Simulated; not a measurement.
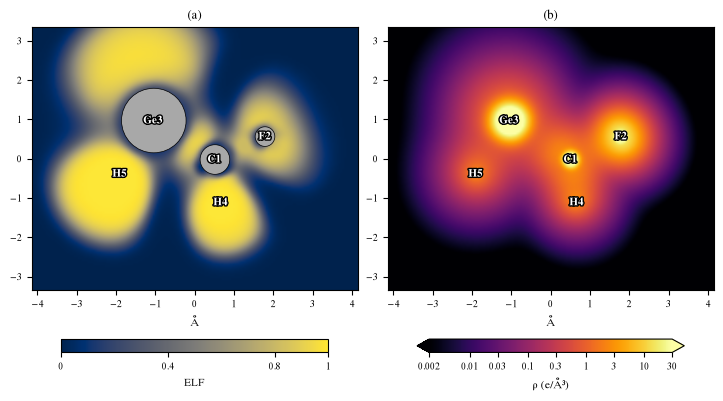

*CH2FGe (charge −1). (a) ELF; (b) total electron density on the molecular plane. Grey discs cover the atomic cores in the ELF map.*

Geometry: PBE0-D3(BJ)/def2-SVPD.

These are results of isolated molecule in a Gaussian basis; Kohn-Sham density functional theory, functional PBE0, not measurements.

The calculation's input:

```
crystal:
  periodic: [false, false, false]
  atoms:
    - {symbol: C, position_ang: [-0.720965, -0.554379, 0.016830]}
    - {symbol: F, position_ang: [-2.037364, -0.754416, 0.453589]}
    - {symbol: Ge, position_ang: [0.181676, 1.036845, 0.253829]}
    - {symbol: H, position_ang: [-0.385648, -1.488807, -0.457980]}
    - {symbol: H, position_ang: [1.481792, 0.418397, -0.478639]}
basis:
  gaussian: {orbitals: def2-TZVPD}
total_charge: -1
output: {forces: true, orbitals: {seedname: orbitals}}
hamiltonian: {xc: pbe0}
```

Run with:

```sh
dft run input.yaml --threads 2 --pin off --max-ram 4350MiB --events-out events.jsonl --progress --plain --runs-dir runs
```

Q: Read the bonding off the picture.

A: The plane passes through C, F, Ge and H nuclei. C–F (1.40 Å): the density is about 1.9 e/Å³ at the midpoint, with its minimum of 1.5 e/Å³ about 0.5 Å from C; the ELF peaks at about 0.80 between the atoms; a shared but strongly polarised pair. C–Ge (1.84 Å): ρ is about 0.98 e/Å³ halfway; the ELF peaks at about 0.90 in the valence shell of C, 0.6 Å from its nucleus, and is about 0.55 at the midpoint. C–H (1.10 Å): ρ at the midpoint is about 2 e/Å³; the ELF climbs to about 1 towards the hydrogen, as it does in any bond to H; an ordinary covalent bond to hydrogen. Ge–H (1.62 Å): ρ is about 0.84 e/Å³ halfway; the ELF climbs to about 1 towards the hydrogen. The ELF also peaks beside F2, away from the bonds: lone-pair regions.

Cost: the run behind this (5 atoms in its input) took 2.6 s (wall time) on 2 threads of Intel Xeon Platinum 8375C (Ice Lake). The host was shared with other jobs. The program was a development build.
